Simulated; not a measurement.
# H-capped AlAs nanowire along [111] (40 atoms): a short ab initio trajectory

Aim: follow H-capped AlAs nanowire along [111] (40 atoms) for a short time with forces from DFT, then look at structure and electrons in the last frame.

Main program and level: unnamed code; Kohn-Sham DFT, PBE, PAW (set soft_2), plane waves.

## Step 1: The starting structure

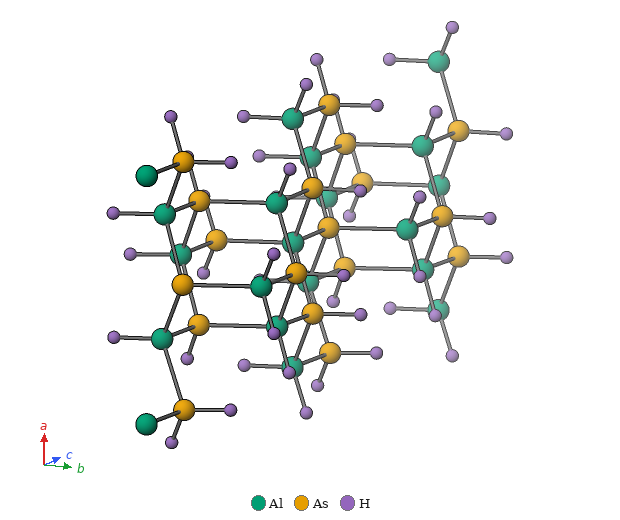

The cell as given, at a slant to the c axis (aluminium teal, arsenic orange, hydrogen purple). 1×1×2 cells are drawn. Some periodic images of atoms are drawn too.

The cell holds 40 atoms: 9 Al, 9 As and 22 H. Its edges and angles: a = 19.586 Å, b = 16.545 Å, c = 9.805 Å, α = 90.0°, β = 90.0°, γ = 90.0°. It derives from AlAs (zinc-blende). Diamond section of size parameter 4.53 Å cut from zinc-blende AlAs (a = 5.661 Å) along [111], 1 period, broken bonds capped with H, 9 Å of vacuum. Regions: wire, 18 atoms (9 Al and 9 As); hydrogen, 22 atoms (22 H). Vacuum lies along a and b. The structure repeats along c.

Before any run, some limits are plain. Caps of real hydrogen don't mimic the fractional bonds of a polar compound, so surface states and strained caps may belong to the model.

## Step 2: Dynamics started at 600 K

A Nosé–Hoover thermostat steers the temperature while disturbing the dynamics little. The time step is 0.5 fs, short enough for the stretching of bonds to hydrogen.

The input, input.yaml:

```yaml
crystal:
  lattice:
    - [19.58599, 0.0, 0.0]
    - [0.0, 16.5449, 0.0]
    - [0.0, 0.0, 9.80514]
  atoms:
    - { symbol: Al, position: [0.39817, 0.43015, 0.32976] }
    - { symbol: As, position: [0.39761, 0.42983, 0.58202] }
    - { symbol: Al, position: [0.2948, 0.50107, 0.99781] }
    - { symbol: As, position: [0.29508, 0.50346, 0.24879] }
    - { symbol: Al, position: [0.3989, 0.57254, 0.66586] }
    - { symbol: As, position: [0.39702, 0.57162, 0.91272] }
    - { symbol: Al, position: [0.60275, 0.43341, 0.33744] }
    - { symbol: As, position: [0.60176, 0.43112, 0.58181] }
    - { symbol: Al, position: [0.49978, 0.36459, 0.66624] }
    - { symbol: As, position: [0.5, 0.36304, 0.91578] }
    - { symbol: Al, position: [0.50002, 0.50303, 0.99585] }
    - { symbol: As, position: [0.50097, 0.5002, 0.24852] }
    - { symbol: Al, position: [0.50173, 0.64231, 0.33618] }
    - { symbol: As, position: [0.50039, 0.64059, 0.5819] }
    - { symbol: Al, position: [0.60208, 0.57161, 0.6661] }
    - { symbol: As, position: [0.60323, 0.56971, 0.91781] }
    - { symbol: Al, position: [0.70349, 0.50107, 0.99974] }
    - { symbol: As, position: [0.70319, 0.50172, 0.24814] }
    - { symbol: H, position: [0.39824, 0.34207, 0.27901] }
    - { symbol: H, position: [0.3336, 0.38821, 0.63523] }
    - { symbol: H, position: [0.29526, 0.41278, 0.94759] }
    - { symbol: H, position: [0.22856, 0.54747, 0.94551] }
    - { symbol: H, position: [0.29724, 0.58798, 0.29816] }
    - { symbol: H, position: [0.23246, 0.45866, 0.30453] }
    - { symbol: H, position: [0.33191, 0.61616, 0.61067] }
    - { symbol: H, position: [0.39735, 0.65744, 0.96924] }
    - { symbol: H, position: [0.60261, 0.34078, 0.27867] }
    - { symbol: H, position: [0.66572, 0.38911, 0.63284] }
    - { symbol: H, position: [0.49812, 0.27302, 0.61073] }
    - { symbol: H, position: [0.56357, 0.31841, 0.96879] }
    - { symbol: H, position: [0.43764, 0.31923, 0.96519] }
    - { symbol: H, position: [0.56442, 0.6878, 0.27746] }
    - { symbol: H, position: [0.43368, 0.68783, 0.27836] }
    - { symbol: H, position: [0.49906, 0.72656, 0.6342] }
    - { symbol: H, position: [0.66672, 0.61659, 0.61402] }
    - { symbol: H, position: [0.60087, 0.65683, 0.96967] }
    - { symbol: H, position: [0.70509, 0.41186, 0.94604] }
    - { symbol: H, position: [0.76915, 0.5476, 0.94527] }
    - { symbol: H, position: [0.76886, 0.45756, 0.30248] }
    - { symbol: H, position: [0.70473, 0.58852, 0.30003] }
kpoints:
  mp_grid: { grid: [1, 1, 1] }
hamiltonian:
  xc: pbe
scf:
  occupations: { method: fermi_dirac, width: 0.025 }
output:
  forces: true
md:
  timestep: 0.5
  n_steps: 90
  ensemble: nvt_nose_hoover
  temperature: 600
  initial_velocities: maxwell_boltzmann
  seed: 2549
```

Run with:

```sh
> dft run input.yaml --threads 8 --pin off --max-ram 15872MiB --backend cpu --events-out ev --progress --plain --runs-dir out
```

Numbers of over 12 decimals in the logs are rounded to 6 here.

The program printed:

```text
Warning: md: disabling space-group detection — thermal motion breaks the input geometry's symmetry, so no spatial operation reduces the k-mesh or symmetrises the density; time reversal is kept, so that k and −k are solved as one point where they differ and the mesh holds both, and exact exchange and, on two spinor components, a DFT+U term hold to it where the run has them: [...]
Engine: dft, x86_64-unknown-linux-gnu
Pseudopotentials: kind: paw
Pseudopotential: Al, paw, valence charge 3, recommended cutoff 420 eV (normal), Al.paw
Pseudopotential: As, paw, valence charge 15, recommended cutoff 420 eV (normal), As.paw
Pseudopotential: H, paw, valence charge 1, recommended cutoff 420 eV (normal), H.paw
[... 5 lines on functional and potentials left out ...]
Crystal: 40 atoms, lattice volume = 3177.338 Å³
Basis set: ecut = 420 eV, 62091 PW (Γ), exchange–correlation on 270×240×144 points (8 copies of the dense FFT grid, shifted against one another)
Bands: 132, of which v1, the nominal top of the filled ones, is band 92 counted from 1 (91 counted from 0)
Symmetry: 1 space group operations
k-points: 1
[... 7 lines on functional and potentials left out ...]
Initial density: superposition of atomic densities (neutral atoms: chi_scale 0, normalization atom), corrected by the library's trained network
Initial wavefunctions: pseudopotential atomic-orbital guess
Functional: x = pbe(κ = 0.804, μ = 0.219515), c = pbe(β = 0.066725)
SCF iter   1: F=—  HF=-48891.111454 eV  |F-HF|=—  |Δ(HF+E_count)|=         —  Δρ=1.67e-3  dr2=2.22e-1  ethr=1.77e-3  ⟨swp⟩=8.0  Hψ=659  notcnv=0  defer=17
preconditioner: auto → Resta (q_TF=auto, 1.697 Å⁻¹)  ε∞=1.5  [insulator: Δε(μ)=3.513 eV  Ē_g=9.178 eV  σ=0.025 eV  W_gap=1.00  n_scr=266 (ndim 8)  ℏωp=6.4 eV  f_vac=0.748  D(μ)=0.00/eV (n_scr^D=0)  ε∞_Penn≈1.5  vacuum switching on, ρ_ref=6.1e-3 e/Å³]
SCF iter   2: F=—  HF=-48891.063556 eV  |F-HF|=—  |Δ(HF+E_count)|=   4.79e-2  Δρ=5.52e-4  dr2=2.02e-2  ethr=1.21e-4  ⟨swp⟩=3.0  Hψ=199  notcnv=0  defer=35
SCF iter   3: F=—  HF=-48891.070131 eV  |F-HF|=—  |Δ(HF+E_count)|=   6.57e-3  Δρ=2.61e-4  dr2=3.28e-3  ethr=1.10e-5  ⟨swp⟩=3.0  Hψ=144  notcnv=0  defer=35
SCF iter   4: F=—  HF=-48891.074582 eV  |F-HF|=—  |Δ(HF+E_count)|=   4.45e-3  Δρ=1.14e-4  dr2=4.39e-4  ethr=1.78e-6  ⟨swp⟩=2.0  Hψ=140  notcnv=0  defer=35
SCF iter   5: F=—  HF=-48891.075778 eV  |F-HF|=—  |Δ(HF+E_count)|=   1.20e-3  Δρ=2.22e-5  dr2=2.57e-5  ethr=2.38e-7  ⟨swp⟩=2.0  Hψ=143  notcnv=0  defer=35
SCF iter   6: F=—  HF=-48891.076034 eV  |F-HF|=—  |Δ(HF+E_count)|=   2.56e-4  Δρ=6.60e-6  dr2=1.61e-6  ethr=1.40e-8  ⟨swp⟩=2.0  Hψ=219  notcnv=0  defer=35
SCF iter   7: F=—  HF=-48891.076037 eV  |F-HF|=—  |Δ(HF+E_count)|=   2.63e-6  Δρ=2.26e-6  dr2=2.37e-7  ethr=8.73e-10  ⟨swp⟩=2.0  Hψ=184  notcnv=0  defer=35
SCF iter   8: F=—  HF=-48891.076037 eV  |F-HF|=—  |Δ(HF+E_count)|=   6.91e-7  Δρ=8.02e-7  dr2=5.30e-8  ethr=2.17e-11  ⟨swp⟩=5.0  Hψ=430  notcnv=0
SCF iter   9: F=-48891.076038 eV  HF=-48891.076038 eV  |F-HF|=6.02e-9  |Δ(HF+E_count)|=   7.15e-8  Δρ=2.39e-7  dr2=2.20e-9  ethr=2.17e-11  ⟨swp⟩=4.0  Hψ=356  notcnv=0
SCF 1 converged in 9 iterations: F = -48891.076038 eV  dr2 = 2.20e-9
  greatest PAW one-centre occupation: 0.999 electrons in one spin orbital (limit 2), on the As atom at site 9 (counted from 0), in its partial waves of l = 2
md step     0: t =     0.00 fs  T =   600.0 K  F+E_penalty+E_count = -48891.07603753 eV  E_kin = 3.024684 eV  conserved = -48888.05135355 eV  (9 SCF iters)
[... from here on, the SCF cycles and remarks between the steps are left out ...]
md step     1: t =     0.50 fs  T =   593.1 K  F+E_penalty+E_count = -48891.04065248 eV  E_kin = 2.989686 eV  conserved = -48888.05096651 eV  (7 SCF iters)
md step     2: t =     1.00 fs  T =   579.5 K  F+E_penalty+E_count = -48890.97191442 eV  E_kin = 2.921528 eV  conserved = -48888.05038831 eV  (7 SCF iters)
md step     3: t =     1.50 fs  T =   561.1 K  F+E_penalty+E_count = -48890.87836032 eV  E_kin = 2.828673 eV  conserved = -48888.04969682 eV  (7 SCF iters)
md step     4: t =     2.00 fs  T =   539.9 K  F+E_penalty+E_count = -48890.77051412 eV  E_kin = 2.721566 eV  conserved = -48888.04897321 eV  (7 SCF iters)
md step     5: t =     2.50 fs  T =   518.0 K  F+E_penalty+E_count = -48890.65955877 eV  E_kin = 2.611314 eV  conserved = -48888.04829823 eV  (4 SCF iters)
md step     6: t =     3.00 fs  T =   497.6 K  F+E_penalty+E_count = -48890.55598185 eV  E_kin = 2.508329 eV  conserved = -48888.04775170 eV  (3 SCF iters)
md step     7: t =     3.50 fs  T =   480.3 K  F+E_penalty+E_count = -48890.46829604 eV  E_kin = 2.421060 eV  conserved = -48888.04739937 eV  (3 SCF iters)
md step     8: t =     4.00 fs  T =   467.2 K  F+E_penalty+E_count = -48890.40204038 eV  E_kin = 2.355019 eV  conserved = -48888.04727018 eV  (3 SCF iters)
md step     9: t =     4.50 fs  T =   458.7 K  F+E_penalty+E_count = -48890.35929650 eV  E_kin = 2.312305 eV  conserved = -48888.04735033 eV  (3 SCF iters)
md step    10: t =     5.00 fs  T =   454.6 K  F+E_penalty+E_count = -48890.33883951 eV  E_kin = 2.291739 eV  conserved = -48888.04759497 eV  (7 SCF iters)
md step    11: t =     5.50 fs  T =   454.2 K  F+E_penalty+E_count = -48890.33682869 eV  E_kin = 2.289546 eV  conserved = -48888.04793965 eV  (4 SCF iters)
md step    12: t =     6.00 fs  T =   456.3 K  F+E_penalty+E_count = -48890.34777951 eV  E_kin = 2.300306 eV  conserved = -48888.04832048 eV  (3 SCF iters)
md step    13: t =     6.50 fs  T =   459.8 K  F+E_penalty+E_count = -48890.36552091 eV  E_kin = 2.317893 eV  conserved = -48888.04869416 eV  (3 SCF iters)
md step    14: t =     7.00 fs  T =   463.4 K  F+E_penalty+E_count = -48890.38394369 eV  E_kin = 2.336225 eV  conserved = -48888.04903340 eV  (3 SCF iters)
md step    15: t =     7.50 fs  T =   466.1 K  F+E_penalty+E_count = -48890.39749121 eV  E_kin = 2.349762 eV  conserved = -48888.04932113 eV  (3 SCF iters)
md step    16: t =     8.00 fs  T =   466.9 K  F+E_penalty+E_count = -48890.40145164 eV  E_kin = 2.353799 eV  conserved = -48888.04954933 eV  (3 SCF iters)
md step    17: t =     8.50 fs  T =   465.1 K  F+E_penalty+E_count = -48890.39214916 eV  E_kin = 2.344663 eV  conserved = -48888.04971225 eV  (3 SCF iters)
md step    18: t =     9.00 fs  T =   460.2 K  F+E_penalty+E_count = -48890.36711883 eV  E_kin = 2.319900 eV  conserved = -48888.04979960 eV  (3 SCF iters)
md step    19: t =     9.50 fs  T =   452.0 K  F+E_penalty+E_count = -48890.32530988 eV  E_kin = 2.278470 eV  conserved = -48888.04979676 eV  (3 SCF iters)
md step    20: t =    10.00 fs  T =   440.6 K  F+E_penalty+E_count = -48890.26730141 eV  E_kin = 2.220959 eV  conserved = -48888.04969542 eV  (7 SCF iters)
md step    21: t =    10.50 fs  T =   426.4 K  F+E_penalty+E_count = -48890.19543735 eV  E_kin = 2.149706 eV  conserved = -48888.04949839 eV  (4 SCF iters)
md step    22: t =    11.00 fs  T =   410.4 K  F+E_penalty+E_count = -48890.11373761 eV  E_kin = 2.068708 eV  conserved = -48888.04922657 eV  (4 SCF iters)
md step    23: t =    11.50 fs  T =   393.4 K  F+E_penalty+E_count = -48890.02750375 eV  E_kin = 1.983228 eV  conserved = -48888.04891827 eV  (3 SCF iters)
[...]
md step    83: t =    41.50 fs  T =   486.9 K  F+E_penalty+E_count = -48890.39695239 eV  E_kin = 2.454599 eV  conserved = -48888.04838842 eV  (3 SCF iters)
md step    84: t =    42.00 fs  T =   473.2 K  F+E_penalty+E_count = -48890.32537064 eV  E_kin = 2.385681 eV  conserved = -48888.04816242 eV  (3 SCF iters)
md step    85: t =    42.50 fs  T =   461.3 K  F+E_penalty+E_count = -48890.26275480 eV  E_kin = 2.325724 eV  conserved = -48888.04790507 eV  (3 SCF iters)
md step    86: t =    43.00 fs  T =   452.0 K  F+E_penalty+E_count = -48890.21304594 eV  E_kin = 2.278652 eV  conserved = -48888.04764396 eV  (3 SCF iters)
md step    87: t =    43.50 fs  T =   446.0 K  F+E_penalty+E_count = -48890.18008707 eV  E_kin = 2.248257 eV  conserved = -48888.04744689 eV  (3 SCF iters)
md step    88: t =    44.00 fs  T =   443.8 K  F+E_penalty+E_count = -48890.16661629 eV  E_kin = 2.237219 eV  conserved = -48888.04739030 eV  (3 SCF iters)
md step    89: t =    44.50 fs  T =   445.5 K  F+E_penalty+E_count = -48890.17311598 eV  E_kin = 2.245995 eV  conserved = -48888.04752134 eV  (3 SCF iters)
md step    90: t =    45.00 fs  T =   450.7 K  F+E_penalty+E_count = -48890.19715734 eV  E_kin = 2.272188 eV  conserved = -48888.04782674 eV  (7 SCF iters)
SCF converged after 7 iterations
Free energy (F): -48890.197157 eV
Harris-Foulkes:  -48890.197157 eV  (|F-HF|=2.34e-9)
Internal energy: -48890.197157 eV  (E = F + TS)
E sigma→0 (E₀):  -48890.197157 eV
Fermi energy:    -2.770655 eV
--- Per-component energies (eV) ---
  E_band       = -4237.588767
  E_kinetic    = 1402.500063
  E_local      = -72879.703786  (includes V_loc(G=0)·N_el)
  E_nonlocal   = -5903.710650
  E_hartree    = 36158.052491
  E_xc         = -1248.353289
  E_vxc        = -1201.880664  (∫ρ·V_xc dr)
  E_paw        = -20741.772966  (= ΣΔE_a)
  E_vpaw       = 2029.122932  (= ΣTr[D̂ρ^β])
  E_aug_tail   = -0.025478  (compensation charges beyond the density's cutoff)
  E_ewald      = 14322.816458
  E_smearing   = -0.000000  (= −TS)
  E_closure    = -0.000000  (closes the sum)
  Σ components = -48890.197157   (vs F -48890.197157, Δ=0.00e0)
--- Forces (eV/Å), atoms counted from 1 ---
  atom   1  Al    -0.13807889     0.45230374    -0.43021750
  atom   2  As     0.99662023    -0.97161504    -0.29032119
  atom   3  Al    -0.13743573    -1.42900606     0.25344216
  atom   4  As     0.44537133    -1.36144446    -1.07681782
  atom   5  Al    -0.22514129     0.57159415     0.23628086
  atom   6  As    -0.42539199     0.42701373    -0.29472916
  atom   7  Al     0.53764913    -1.13841255    -0.56617589
  atom   8  As    -1.13059567    -0.40027035     0.04347106
  atom   9  Al     0.55379032     1.35921004     0.15520781
  atom  10  As     0.98465070     0.21339312    -0.45043475
  atom  11  Al    -0.15986266    -0.33662387    -0.43836901
  atom  12  As     0.06495519    -0.18692178     1.26998756
  atom  13  Al     0.89443197     0.26706661     0.06689260
  atom  14  As    -0.44117537     0.10222777    -0.60310452
[...]
atom  39  H     -0.36024065     0.40939446    -0.97431613
  atom  40  H     -0.43210882    -0.02106789    -0.41342614
  max |Σ_I F_I| component: 3.31e-5 eV/Å
--- MD trajectory: 90 steps, t = 0.0 → 45.0 fs ---
  final state: T = 450.7 K   F+E_penalty+E_count = -48890.19715734 eV   E_kin = 2.272188 eV
  conserved energy: peak-to-peak 4.468e-3 eV (1.117e-4 eV/atom) over 45.0 fs
```

It took 2.1 min on 8 threads of AMD EPYC 9R45, shared host; peak memory 2.3 GiB; 14 min of CPU time.

In the SCF lines HF is the Harris–Foulkes energy and dr2 the Hartree energy of the density residual, in eV; the loop may stop once dr2 is under the threshold and the program's other checks hold. Hψ counts applications of the Hamiltonian.

The program notes that it switched symmetry off.

Rows from the run:

| time (fs) | T (K) | potential (meV/atom) | conserved (meV/atom) |
| --- | --- | --- | --- |
| 0.0 | 600 | 0.0 | 0.00 |
| 3.0 | 498 | 13.0 | 0.09 |
| 6.0 | 456 | 18.2 | 0.08 |
| 9.0 | 460 | 17.7 | 0.04 |
| 12.0 | 377 | 28.3 | 0.07 |
| 15.0 | 349 | 31.9 | 0.09 |
| 18.0 | 406 | 24.8 | 0.03 |
| 21.0 | 375 | 29.0 | 0.10 |
| 24.0 | 429 | 22.3 | 0.05 |
| 27.0 | 459 | 18.8 | 0.08 |
| 30.0 | 523 | 10.9 | 0.03 |
| 33.0 | 505 | 13.6 | 0.08 |
| 36.0 | 535 | 10.2 | 0.04 |
| 39.0 | 556 | 8.0 | 0.04 |
| 42.0 | 473 | 18.8 | 0.08 |
| 45.0 | 451 | 22.0 | 0.09 |

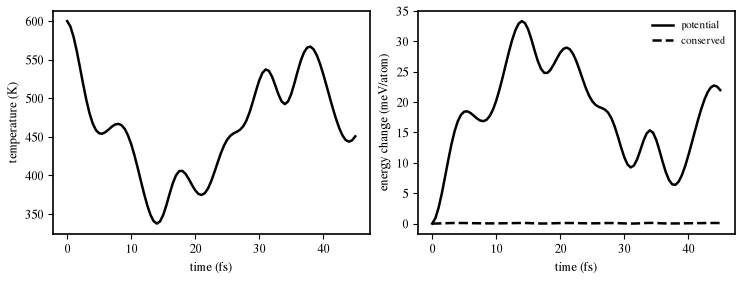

Temperature and energies against time.

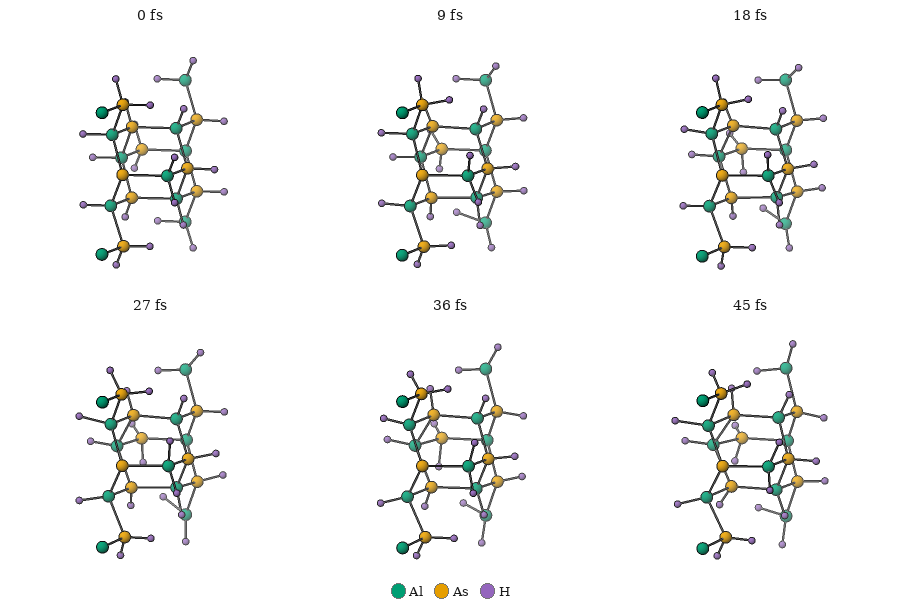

6 frames of the run.

Mean square displacement from the first frame to the last: Al 0.064 Å², As 0.017 Å², H 0.24 Å².

Positions (Å) and forces (eV/Å) at 45.0 fs:

```xyz
40
Lattice="19.586 0.000 0.000 0.000 16.545 0.000 0.000 0.000 9.805" Properties=species:S:1:pos:R:3:forces:R:3 pbc="T T T"
Al    7.708    6.902    3.160   -0.138    0.452   -0.430
As    7.867    7.111    5.674    0.997   -0.972   -0.290
Al    5.548    8.351    9.768   -0.137   -1.429    0.253
As    5.715    8.426    2.525    0.445   -1.361   -1.077
Al    7.744    9.428    6.595   -0.225    0.572    0.236
As    7.728    9.421    9.107   -0.425    0.427   -0.295
Al   11.766    7.013    3.150    0.538   -1.138   -0.566
As   11.933    7.265    5.647   -1.131   -0.400    0.043
Al    9.939    5.593    6.394    0.554    1.359    0.155
As    9.878    6.017    8.965    0.985    0.213   -0.450
Al    9.773    8.359    9.934   -0.160   -0.337   -0.438
As    9.728    8.264    2.465    0.065   -0.187    1.270
Al    9.819   10.752    3.180    0.894    0.267    0.067
As    9.757   10.619    5.773   -0.441    0.102   -0.603
Al   11.852    9.613    6.512    1.007    0.496   -0.164
As   11.702    9.444    8.987    0.518    0.354    0.221
Al   13.941    8.431    9.625    0.620   -0.526   -0.006
As   13.847    8.214    2.380    0.409   -0.603    1.039
H     7.350    5.543    2.276    0.273    0.508    0.644
H     6.696    6.207    5.975   -0.229    0.053    0.367
H     5.890    6.700    9.627    0.190    0.773    0.067
H     4.067    8.458    9.132    0.277    0.632    0.056
H     5.543    9.735    3.145   -0.195    0.863    0.656
H     4.499    7.647    2.988   -0.075    0.217    0.143
H     6.449   10.220    6.106   -0.081   -0.134   -0.090
H     7.843   10.931    9.486   -0.047   -0.691   -0.200
H    12.018    5.316    2.415   -0.351    1.708    0.822
H    13.296    6.857    6.160    0.012   -0.266   -0.036
H    10.127    4.139    5.813   -0.127   -0.117    0.025
H    10.284    5.022   10.042    0.393    0.048   -0.176
H     8.521    5.544    9.022   -1.834   -0.306    0.188
H    11.291   11.511    3.036   -0.418   -0.514   -0.057
H     8.729   11.368    2.198   -0.363    0.060    0.197
H     9.652   12.038    6.383    0.049   -0.487   -0.186
H    13.286   10.442    6.222   -0.782   -0.454    0.049
H    11.397   10.860    9.504    0.289   -0.206   -0.137
H    13.736    6.905    9.067   -0.171    0.330    0.208
H    15.420    9.005    9.338   -0.390    0.303   -0.118
H    14.767    7.218    3.210   -0.360    0.409   -0.974
H    14.318    9.348    3.309   -0.432   -0.021   -0.413
```

Table of mean square displacement by time lag:

| time lag (fs) | Al (Å²) | As (Å²) | H (Å²) |
| --- | --- | --- | --- |
| 0.50 | 1.5e-5 | 7.6e-6 | 2.8e-4 |
| 1.00 | 6.0e-5 | 3.0e-5 | 0.00110 |
| 3.00 | 5.3e-4 | 2.6e-4 | 0.00955 |
| 4.00 | 9.4e-4 | 4.6e-4 | 0.0165 |
| 6.00 | 0.00205 | 9.8e-4 | 0.0342 |
| 6.50 | 0.00238 | 0.00113 | 0.0392 |
| 7.50 | 0.00312 | 0.00146 | 0.0495 |
| 9.50 | 0.00482 | 0.00217 | 0.0707 |
| 10.50 | 0.00577 | 0.00254 | 0.0812 |
| 12.00 | 0.00734 | 0.00313 | 0.0964 |
| 13.00 | 0.00846 | 0.00353 | 0.106 |
| 15.00 | 0.0109 | 0.00436 | 0.126 |
| 16.00 | 0.0122 | 0.00479 | 0.137 |
| 17.00 | 0.0136 | 0.00523 | 0.147 |
| 18.50 | 0.0158 | 0.00590 | 0.163 |
| 19.50 | 0.0173 | 0.00635 | 0.174 |
| 21.50 | 0.0205 | 0.00725 | 0.195 |
| 22.50 | 0.0222 | 0.00770 | 0.205 |

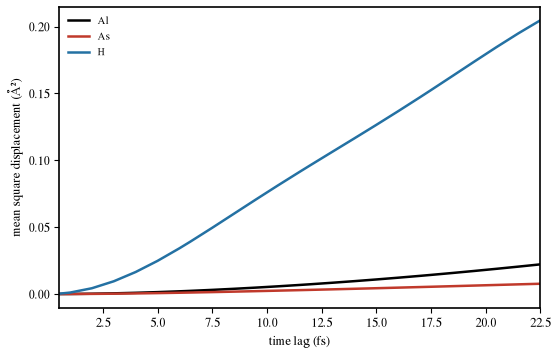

Mean square displacement, plotted against time lag.

The drift taken off is the plain mean over atoms, not the centre of mass, so with hydrogen in the cell the heavy atoms' values at short lags are too large.

Over the second half of 45 fs the temperature averages 492 K with swings of 45 K r.m.s. The conserved energy stays within 0.11 meV/atom, peak to peak. From first frame to last H has the largest mean square displacement, 0.24 Å² at the end; the farthest move is 0.96 Å. The mean temperature of 492 K lies well off the 600 K of the input, so the thermostat hasn't yet brought the run to equilibrium. The run spans 0.04 ps, too short for its means to be equilibrium values.

[end of part 1 of 2]

[Logs are printed without paths, hosts, clocks, repeated set-up lines and the standing remarks that a program may print on its own settings, such as how far it seeks lower states.]

[Hosts, paths, dates, database ids (printed as entryN), source tags and the programs' standing remarks are cut or masked in the printed files.]
